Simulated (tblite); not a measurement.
**PH3O3: molecular dynamics (part 1 of 2)**

PH3O3 (phosphonic acid), SMILES O=[PH](O)O, computed with GFN2-xTB Langevin dynamics, gas phase (tblite 0.8.0).

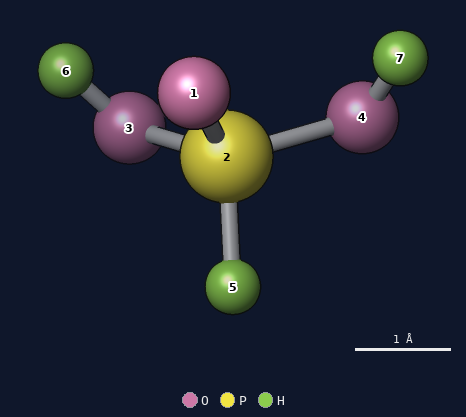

Figure 1. The structure as given in the input (ball-and-stick view, seen at a tilt; atoms are numbered from 1 in the order of the input). Bond lengths as drawn: H–O 0.96 Å, H–P 1.37 Å and O–P 1.46 to 1.59 Å.

## Input
```
{"job": {"kind": "md", "xc": "GFN2-xTB", "basis": "xTB", "temperature": 300, "steps": 2000, "every": 50}, "charge": 0, "multiplicity": 1}
O     -0.204408     0.617602     1.399447
P      0.000868     0.342405    -0.021575
O      1.331380    -0.479319    -0.325497
O     -1.173648    -0.511948    -0.678077
H      0.114067     1.390791    -0.900936
H      1.767837    -0.668444     0.505316
H     -1.832764    -0.686183    -0.005754
```

The first line tells a small driver script what to run in tblite; the rest is the geometry in Å.

Machine: 1 CPU thread, shared host.

Launch command:
```bash
OMP_NUM_THREADS=1 python <driver script> task.json out
```

## Log
```
t/fs     T/K      E/eV
    0.0   242.7   -445.03821
   25.0   271.9   -444.86017
   50.0   278.4   -444.72839
   75.0   237.4   -444.73826
  100.0   225.2   -444.78492
  125.0   237.8   -444.73162
  150.0   310.3   -444.82596
  175.0   394.8   -444.81051
  200.0   218.6   -444.66152
  225.0   319.9   -444.66690
  250.0   549.1   -444.85824
  275.0   394.9   -444.72790
  300.0   630.4   -444.58429
  325.0   708.5   -444.75982
  350.0   575.3   -444.79167
  375.0   821.0   -444.72662
  400.0   601.7   -444.60170
  425.0   738.8   -444.69954
  450.0   535.3   -444.57980
  475.0   211.7   -444.50771
  500.0   332.8   -444.69502
  525.0   264.2   -444.51932
  550.0   806.1   -444.75207
  575.0   748.1   -444.54698
  600.0   591.3   -444.48883
  625.0   491.7   -444.65995
  650.0   446.8   -444.59860
  675.0   518.1   -444.78409
  700.0   521.4   -444.54799
  725.0   604.8   -444.58454
  750.0   902.6   -444.78351
  775.0   492.2   -444.65031
  800.0   535.8   -444.79534
  825.0   461.0   -444.76537
  850.0   289.8   -444.67289
  875.0   485.7   -444.72400
  900.0   543.2   -444.63950
  925.0   471.4   -444.58883
  950.0   522.8   -444.66414
  975.0   464.8   -444.59237
 1000.0   619.3   -444.75540
```

## Trajectory as extended XYZ (Å, eV, eV/Å), 41 frames, from step=0 to step=40
```
7
Properties=species:S:1:pos:R:3:forces:R:3 step=0 time_fs=0.0 energy=-445.03821 temperature=242.7
O    -0.2044    0.6176    1.3994    0.0004   0.0005   0.0008
P     0.0009    0.3424   -0.0216   -0.0002  -0.0018  -0.0013
O     1.3314   -0.4793   -0.3255   -0.0014   0.0004  -0.0045
O    -1.1736   -0.5119   -0.6781   -0.0038   0.0019   0.0050
H     0.1141    1.3908   -0.9009   -0.0007   0.0001  -0.0004
H     1.7678   -0.6684    0.5053    0.0012  -0.0007   0.0049
H    -1.8328   -0.6862   -0.0058    0.0045  -0.0005  -0.0044
7
Properties=species:S:1:pos:R:3:forces:R:3 step=1 time_fs=25.0 energy=-444.86017 temperature=271.9
O    -0.2027    0.6732    1.4154    0.1423  -0.3723  -0.2465
P    -0.0077    0.3184    0.0117    0.5240   0.7850  -1.9268
O     1.3664   -0.4386   -0.4078   -1.1938   0.7256  -0.2468
O    -1.1929   -0.5307   -0.6533    1.1997   0.2796  -0.6395
H     0.0646    1.2879   -1.0364    0.0337  -0.4348   1.0470
H     1.7703   -0.9207    0.2854    0.4218  -0.4953   0.8551
H    -1.7935   -0.7916    0.0000   -1.1277  -0.4878   1.1576
7
Properties=species:S:1:pos:R:3:forces:R:3 step=2 time_fs=50.0 energy=-444.72839 temperature=278.4
O    -0.1677    0.5755    1.3986   -0.2989   0.6389   1.4117
P    -0.0017    0.3797   -0.0187   -0.4031  -0.3109  -0.3986
O     1.2955   -0.3963   -0.3973    1.0342   0.0725  -1.2199
O    -1.1599   -0.6019   -0.5850   -0.9543   0.1365  -0.0923
H     0.2317    1.5128   -0.8455   -0.5238  -0.8977   0.3085
H     1.6718   -1.1222    0.0857   -0.2321  -0.1560   0.4500
H    -2.0103   -0.7157   -0.0884    1.3778   0.5167  -0.4594
7
Properties=species:S:1:pos:R:3:forces:R:3 step=3 time_fs=75.0 energy=-444.73826 temperature=237.4
O    -0.1340    0.6249    1.4187   -0.2846  -0.3195   1.5238
P    -0.0277    0.3301    0.0132    0.9156   0.7199  -2.2731
O     1.3283   -0.3809   -0.4620   -0.2579  -0.7341   1.7255
O    -1.1497   -0.6013   -0.6286   -1.6544   0.5092   1.9722
H    -0.1235    1.4807   -0.7622    0.3503  -0.3362  -0.1086
H     1.4864   -0.9896    0.3239    0.0592   0.9406  -1.3834
H    -1.8656   -0.3678    0.0432    0.8718  -0.7799  -1.4563
7
Properties=species:S:1:pos:R:3:forces:R:3 step=4 time_fs=100.0 energy=-444.78492 temperature=225.2
O    -0.1616    0.6042    1.4167    0.0077   0.4899   0.5007
P    -0.0334    0.3549   -0.0055    1.0943  -1.7070  -0.9604
O     1.3461   -0.4059   -0.4525   -0.7561   0.0260   0.2158
O    -1.1778   -0.5891   -0.5799   -0.2625  -0.0160   0.1095
H     0.1429    1.1718   -1.0496   -0.5864   1.2845  -0.2755
H     1.9911   -0.4615    0.2344    0.2818  -0.1314   0.4924
H    -1.8151   -0.8231    0.1018    0.2211   0.0540  -0.0825
7
Properties=species:S:1:pos:R:3:forces:R:3 step=5 time_fs=125.0 energy=-444.73162 temperature=237.8
O    -0.1771    0.6075    1.3965    0.0605  -0.0404   0.9513
P    -0.0178    0.3344   -0.0171   -1.4102   0.9500  -1.2077
O     1.3437   -0.4090   -0.3678   -1.8671  -1.3562  -1.5204
O    -1.1954   -0.5918   -0.6247    0.7661   0.0755   0.7756
H    -0.0978    1.5654   -0.7918    0.1582  -1.4291   0.2737
H     1.9375    0.1353    0.0478    2.2151   1.3973   1.3276
H    -1.4652   -1.1443    0.1350    0.0774   0.4028  -0.6001
7
Properties=species:S:1:pos:R:3:forces:R:3 step=6 time_fs=150.0 energy=-444.82596 temperature=310.3
O    -0.1584    0.6102    1.4307   -0.3781  -0.1976  -0.4506
P    -0.0661    0.3266   -0.0058    0.3777   1.0801   0.7621
O     1.3437   -0.3445   -0.3443    1.2429   0.2851  -0.5051
O    -1.1345   -0.6223   -0.6662    0.3452   0.8381  -0.7688
H    -0.2020    1.4228   -0.8623    0.0698  -0.4504   0.1601
H     2.1733    0.1680   -0.1696   -1.4383  -0.6274  -0.0116
H    -1.3915   -1.3827   -0.1915   -0.2193  -0.9279   0.8139
7
Properties=species:S:1:pos:R:3:forces:R:3 step=7 time_fs=175.0 energy=-444.81051 temperature=394.8
O    -0.1982    0.6097    1.4480   -0.3207  -0.3663  -1.3190
P    -0.1022    0.3435   -0.0070    2.1806  -0.6818   2.0831
O     1.3628   -0.2799   -0.4101    0.0561   0.1263   0.2395
O    -1.0609   -0.7090   -0.6463   -0.4302  -0.4291   0.4836
H    -0.1266    1.3346   -0.8613   -0.4630   1.3852  -1.0557
H     2.1720    0.0421    0.0223   -0.9134  -0.0897  -0.1126
H    -1.2361   -1.3215    0.0808   -0.1094   0.0554  -0.3189
7
Properties=species:S:1:pos:R:3:forces:R:3 step=8 time_fs=200.0 energy=-444.66152 temperature=218.6
O    -0.2279    0.5602    1.4235    0.1850  -0.0757  -0.7433
P    -0.0584    0.3533   -0.0305   -1.1609  -1.4799   1.7597
O     1.3622   -0.1903   -0.4084   -0.0926   0.3706  -1.8935
O    -1.0451   -0.7618   -0.6142   -1.2520  -0.6065   1.5528
H    -0.3015    1.3402   -0.8283   -0.2446   1.8244  -1.4396
H     1.5663   -0.2797    0.4792    1.6073  -0.5990   2.2540
H    -1.6094   -1.0908    0.1550    0.9577   0.5662  -1.4901
7
Properties=species:S:1:pos:R:3:forces:R:3 step=9 time_fs=225.0 energy=-444.66690 temperature=319.9
O    -0.2601    0.5768    1.3897   -0.1288  -0.1189  -1.1758
P    -0.0439    0.3188   -0.0543    0.6054  -0.0358   2.2619
O     1.4631   -0.1990   -0.3203    0.5716  -0.7450   0.2688
O    -1.1831   -0.7106   -0.6033    2.3369   0.6497  -1.4970
H     0.0471    1.4201   -0.8719   -0.3782  -0.3161  -0.2616
H     2.1140   -0.5400    0.3706   -1.7620   0.6471  -0.9617
H    -1.8384   -0.7368    0.0452   -1.2450  -0.0811   1.3653
7
Properties=species:S:1:pos:R:3:forces:R:3 step=10 time_fs=250.0 energy=-444.85824 temperature=549.1
O    -0.3594    0.5895    1.3804    0.5266  -0.2595  -1.2478
P    -0.0093    0.3327   -0.0441   -0.3099   2.0377   1.2192
O     1.4229   -0.2954   -0.2789    0.0644  -0.3381   0.0699
O    -1.0931   -0.6444   -0.6619   -0.6085  -0.2057   0.2694
H     0.0914    1.5238   -0.8914   -0.1659  -1.4864   0.6645
H     1.6545   -0.8508    0.4774   -0.0407   0.2175  -0.2157
H    -1.7605   -0.7126    0.0543    0.5340   0.0344  -0.7594
7
Properties=species:S:1:pos:R:3:forces:R:3 step=11 time_fs=275.0 energy=-444.72790 temperature=394.9
O    -0.4671    0.6037    1.3754    0.8262   0.4167  -1.1109
P     0.0139    0.3916   -0.0086   -0.7483  -0.2938  -0.5087
O     1.3897   -0.3945   -0.2038   -0.3227   0.2406   0.4501
O    -0.9750   -0.6488   -0.7424    0.6470  -0.2730  -0.5923
H     0.1823    1.3536   -1.0924   -0.0920  -0.5629   1.4805
H     1.3407   -1.1511    0.3915    0.1580   0.1548  -0.0820
H    -1.9097   -0.6263   -0.6203   -0.4683   0.3177   0.3632
7
Properties=species:S:1:pos:R:3:forces:R:3 step=12 time_fs=300.0 energy=-444.58429 temperature=630.4
O    -0.5446    0.6743    1.3662    0.1285  -0.5806  -1.4357
P    -0.0116    0.3528    0.0213    1.1270  -0.0472   1.3973
O     1.3533   -0.4398   -0.0936    1.2011  -0.2692   0.2884
O    -0.8690   -0.6290   -0.9071    0.4501   0.4619   0.1686
H     0.4614    1.4867   -0.6571   -0.5088  -0.6305  -0.1204
H     1.7294   -1.2408    0.3233   -0.9404   0.8433  -0.1220
H    -1.6839   -0.1788   -0.9128   -1.4575   0.2224  -0.1762
7
Properties=species:S:1:pos:R:3:forces:R:3 step=13 time_fs=325.0 energy=-444.75982 temperature=708.5
O    -0.6432    0.6774    1.2572    0.4404  -0.3992   0.4160
P     0.0388    0.3167    0.0197   -1.2885   0.0851  -0.4955
O     1.4014   -0.5032    0.1088   -0.3823   0.3086  -0.2679
O    -0.8838   -0.4595   -1.0291   -0.6427  -0.8660  -0.5266
H     0.2881    1.3251   -0.8370    0.6004   0.4316  -0.2671
H     1.4276   -0.8523    0.9856    0.2002  -0.2780   0.6572
H    -1.7143   -0.9776   -0.9399    1.0724   0.7179   0.4839
7
Properties=species:S:1:pos:R:3:forces:R:3 step=14 time_fs=350.0 energy=-444.79167 temperature=575.3
O    -0.6500    0.6523    1.1935   -0.0160   0.6530  -0.2820
P     0.0693    0.3602   -0.0518   -1.0025  -1.3564   2.0468
O     1.2683   -0.6402    0.3603    0.4361  -0.3199  -0.7705
O    -0.8741   -0.3839   -1.1106    0.9398   0.0472  -0.0258
H     0.6235    1.2847   -0.8247    0.4174   0.8129  -0.6051
H     1.5600   -0.6319    1.2807   -0.4921   0.3034  -0.3861
H    -1.1357   -1.1967   -0.6836   -0.2827  -0.1402   0.0227
7
Properties=species:S:1:pos:R:3:forces:R:3 step=15 time_fs=375.0 energy=-444.72662 temperature=821.0
O    -0.6111    0.8397    1.1844   -0.5110  -0.4834  -0.9724
P     0.0538    0.3169   -0.0263    0.7366   1.1587   1.0170
O     1.1322   -0.7580    0.3857    0.7486  -0.5540  -0.1247
O    -0.7336   -0.4213   -1.1812   -2.2525   0.1348   1.9832
H     0.7559    1.3062   -0.6711    0.0747  -0.0820  -0.3555
H     1.6629   -0.4534    1.1245   -0.2115  -0.0580  -0.0336
H    -1.5922   -0.5100   -0.6345    1.4151  -0.1161  -1.5140
7
Properties=species:S:1:pos:R:3:forces:R:3 step=16 time_fs=400.0 energy=-444.60170 temperature=601.7
O    -0.6855    1.0001    1.0149    0.0130   0.1164   1.2402
P     0.1159    0.3209    0.0246    0.1756  -0.4538  -2.2859
O     1.0990   -0.9149    0.4116   -1.2535   1.0377  -0.8221
O    -0.7476   -0.4441   -1.0630   -0.8523  -0.3696  -1.2167
H     0.8670    1.1804   -0.7916    0.1244  -0.3161   0.4254
H     1.4122   -0.5572    1.2129    0.6754   0.0782   1.3214
H    -1.4220   -0.1008   -1.7045    1.1174  -0.0928   1.3376
7
Properties=species:S:1:pos:R:3:forces:R:3 step=17 time_fs=425.0 energy=-444.69954 temperature=738.8
O    -0.6476    1.0627    0.9101   -0.8373   1.3610   1.5442
P     0.1496    0.3106   -0.0028    0.8825  -1.6270  -1.5922
O     1.0413   -0.8626    0.5603    0.0722  -0.7799   0.9542
O    -0.8005   -0.4741   -1.0601    1.1563  -1.1796   1.6397
H     1.2049    0.8668   -0.7246   -0.5099   0.0980   0.0373
H     0.7383   -1.4158    1.3096    0.0197   0.7045  -0.7150
H    -0.9928    0.0906   -1.7477   -0.7835   1.4230  -1.8682
7
Properties=species:S:1:pos:R:3:forces:R:3 step=18 time_fs=450.0 energy=-444.57980 temperature=535.3
O    -0.5357    1.1615    0.9355   -1.8160   0.6909   0.8571
P     0.1012    0.3118   -0.0227    2.8033  -2.3125  -1.2025
O     0.9920   -0.8933    0.6592   -1.3187  -0.3373   0.3227
O    -0.7014   -0.5178   -1.1857   -1.9202   1.4924   1.7675
H     1.0728    0.9592   -0.7524    0.0618  -0.3060  -0.0100
H     0.4499   -1.5715    1.1669    0.8863   1.3559  -0.9027
H    -1.6344   -0.2716   -0.9130    1.3034  -0.5834  -0.8321
7
Properties=species:S:1:pos:R:3:forces:R:3 step=19 time_fs=475.0 energy=-444.50771 temperature=211.7
O    -0.5778    1.0600    0.9164   -0.5569   1.7356   1.6353
P     0.1932    0.3317   -0.0425   -1.2874  -3.0765  -0.9839
O     0.9230   -0.9383    0.6278    0.8296   0.6341  -1.0759
O    -0.7655   -0.4128   -1.0923   -0.2005  -0.2456  -1.3445
H     1.0822    0.7989   -0.9057    0.6932   0.5940  -0.5992
H     0.4689   -0.8474    1.4320   -0.4106  -0.3817   1.7513
H    -1.6512   -0.8265   -1.0865    0.9326   0.7400   0.6169
7
Properties=species:S:1:pos:R:3:forces:R:3 step=20 time_fs=500.0 energy=-444.69502 temperature=332.8
O    -0.4986    1.0761    0.9527   -0.9998   0.9313   0.8736
P     0.1354    0.2514   -0.0412    1.7080  -0.0447  -0.6237
O     0.9536   -0.9307    0.6462    0.0827  -1.2418   0.8804
O    -0.8177   -0.2805   -1.2020    0.3262  -0.4002   0.8879
H     1.2050    0.6778   -0.7663   -0.0510   0.5408  -0.4249
H     1.0288   -0.9943    1.6265   -0.3959   0.3724  -1.1991
H    -1.4932   -0.5953   -0.6006   -0.6703  -0.1578  -0.3942
7
Properties=species:S:1:pos:R:3:forces:R:3 step=21 time_fs=525.0 energy=-444.51932 temperature=264.2
O    -0.4581    1.1150    0.9702   -0.0569  -0.2331   0.4171
P     0.1681    0.2550   -0.0250   -0.5340  -0.1985  -0.9853
O     0.9594   -1.0298    0.6177   -1.5358   1.0829   1.6764
O    -0.8561   -0.2642   -1.1818   -2.1247  -0.1382   0.9296
H     0.8645    0.8974   -1.0172    0.9690  -0.2693   0.4749
H     0.6293   -1.0327    1.6026    0.9121   0.0086  -2.3872
H    -1.8622   -0.1678   -1.0121    2.3703  -0.2524  -0.1254
```

Timing: the tblite run behind this (7 atoms in its input) took 17 s of wall time on one thread (processor not recorded).
